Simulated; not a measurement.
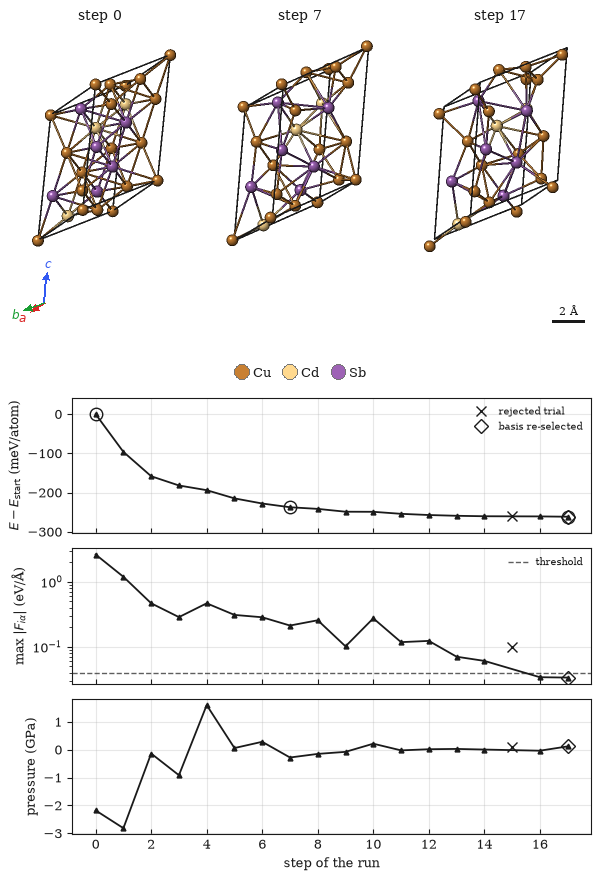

Frames of a relaxation of crystalline Cd3Cu11Sb6 (a generated structure, set up in P1) (coarse preliminary run), marked on the history of the run. A ball-and-stick model of the cell of the calculation, seen from a free direction.

Case: elements placed on the fcc lattice with like neighbours.

The calculation used an electronic-structure code, DFT PBE, scalar-relativistic, plane waves, PAW. Settings: plane-wave cutoff 420 eV; k-point mesh 2 × 2 × 2; occupations gaussian; smearing width 0.1 eV; mesh shifted by (0.5, 0.5, 0.5); no spin polarisation; cell and atoms relaxed; force threshold 0.04 eV/Å; at most 50 steps.

Describe the path.

Answer. The energy falls by 261 meV per atom in 15 accepted moves (17 points after the start). Largest force component: 2.6 eV/Å at the start, 0.034 eV/Å at the end. The pressure goes from −2.18 to 0.12 GPa. The line search rejected the trial step at point 15 of the run. At 1 point the geometry stayed and the basis and grid were re-selected for the new cell (energy shift of 0.8 meV per atom at most each time). A Cu atom moves most relative to the cell: 1.34 Å roughly along [1 1 1]. Largest moves by element: Cu 1.34 Å, Sb 1.21 Å, Cd 1.09 Å. Cell: a 7.927 → 6.507 Å (−17.9 %), b 7.927 → 8.338 Å (+5.2 %), c 7.927 → 8.363 Å (+5.5 %), α 106.6° → 110.4°, β 106.6° → 102.0°, γ 115.4° → 110.7°. Volume −3.1 %. Among the contacts that change: Cu–Sb 5.185 → 2.775 Å, Cd–Sb 5.204 → 3.287 Å, Sb–Sb 3.018 → 4.880 Å, Cd–Sb 5.136 → 3.348 Å. New bonds form, among them: Cd–Cu (4.28 → 2.70 Å), Cu–Cu (4.19 → 2.46 Å). Bond angles that change, for instance: Cu–Sb–Cd 89.5° → 154.2°, Cu–Sb–Cu 178.8° → 130.5°, Cu–Sb–Cd 59.3° → 100.1°. The space group stays P1 (No. 1). The run took 2.7 min on 4 threads of Intel(R) Xeon(R) 6975P-C (Granite Rapids) (shared host), peak memory 1.9 GiB. From step 0 to 7: a Sb atom moves most (0.91 Å), volume −2.6 %, energy −237 meV per atom. From step 7 to 17: a Cd atom moves most (0.84 Å), volume −0.5 %, energy −24.2 meV per atom.

```
step  E − E(0), meV/atom  largest force component, eV/Å  pressure, GPa  volume, Å³/atom                      note
   0                0.00                         2.6305          -2.18           19.020                          
   1              -96.16                         1.1937          -2.81           18.721                          
   2             -158.20                         0.4669          -0.14           17.942                          
   3             -181.77                         0.2858          -0.91           18.294                          
   4             -193.74                         0.4665           1.60           18.050                          
   5             -214.68                         0.3090           0.06           18.416                          
   6             -227.72                         0.2844           0.28           18.436                          
   7             -237.25                         0.2121          -0.28           18.521                          
   8             -241.46                         0.2557          -0.15           18.478                          
   9             -248.64                         0.1014          -0.08           18.493                          
  10             -248.88                         0.2740           0.22           18.496                          
  11             -254.01                         0.1177          -0.02           18.554                          
  12             -257.07                         0.1231           0.02           18.536                          
  13             -259.04                         0.0703           0.03           18.504                          
  14             -260.20                         0.0606           0.01           18.435                          
  15             -259.72                         0.0997           0.09           18.400                  rejected
  16             -260.63                         0.0340          -0.03           18.430                          
  17             -261.41                         0.0335           0.12           18.430  same geometry, new basis
```

Limits of the set-up: the k-point mesh is coarse for a cell with partly filled bands.
